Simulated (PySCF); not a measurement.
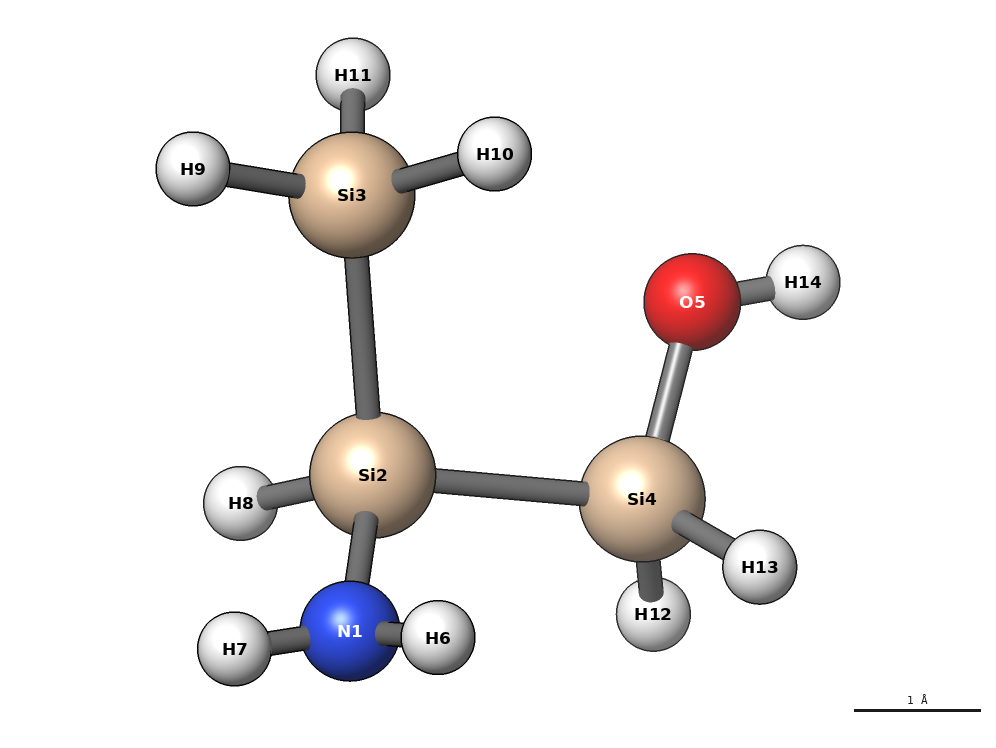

The view is orthographic, and the bar gives the scale. The geometry was computed by an optimisation with PBE0-D3(BJ)/def2-SVP. No frequency run is at hand to confirm it as a minimum.

Give an XYZ file in the frame of the picture: x to the right, y up, z towards the viewer, origin at the mean of the atomic positions.

```xyz
14
H9NOSi3
N   -0.96  -1.76   1.11
Si  -0.78  -0.51  -0.10
Si  -0.94   1.72   0.64
Si   1.38  -0.70  -1.00
O    1.78   0.87  -1.42
H   -0.25  -1.81   1.84
H   -1.88  -1.90   1.51
H   -1.83  -0.74  -1.14
H   -2.21   1.93   1.41
H    0.20   2.05   1.55
H   -0.93   2.68  -0.51
H    1.47  -1.62  -2.18
H    2.31  -1.25   0.04
H    2.66   1.03  -1.77
```

The PBE0-D3(BJ)/def2-SVP geometry optimisation behind this (14 atoms in its input) took 79 s (wall time) on one thread of Arm Neoverse V2, with a peak memory of 0.53 GiB. The host was shared with other jobs, which can slow a run.
